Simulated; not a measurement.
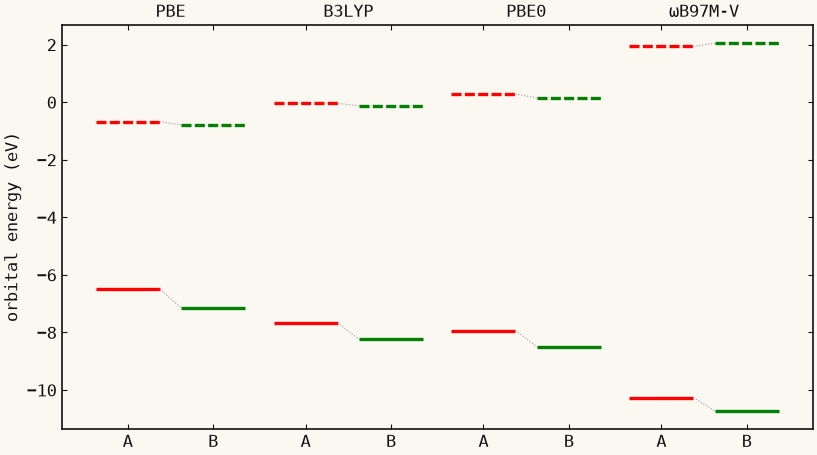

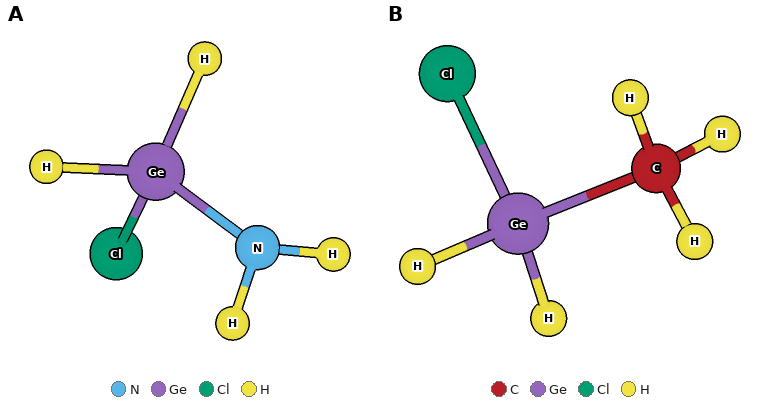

One change: A, GeNH₄Cl (SMILES [NH2][GeH2][Cl]), becomes B, CH₅ClGe (SMILES [CH3][GeH2][Cl]). NH₂ on Ge is replaced by CH₃. HOMO (solid) and LUMO (dashed) computed in def2-TZVPP at PBE0-D4/def2-TZVP geometries, both minima by their frequencies, gas phase. Empty levels above zero depend strongly on the basis.

Question: What does the change do to HOMO and LUMO?

Answer: PBE: the HOMO falls by 0.65 eV, the LUMO falls by 0.11 eV, and the separation goes from 5.82 to 6.36 eV. B3LYP: the HOMO falls by 0.57 eV, the LUMO falls by 0.09 eV, and the separation goes from 7.63 to 8.11 eV. PBE0: the HOMO falls by 0.56 eV, the LUMO falls by 0.13 eV, and the separation goes from 8.22 to 8.65 eV. ωB97M-V: the HOMO falls by 0.46 eV, the LUMO rises by 0.11 eV, and the separation goes from 12.20 to 12.78 eV.

Question: Do the functionals agree on the effect?

Answer: Not on every direction; the HOMO shift lies between −0.65 and −0.46 eV and the LUMO shift between −0.13 and 0.11 eV, while the separations themselves differ by up to 6.4 eV between functionals.
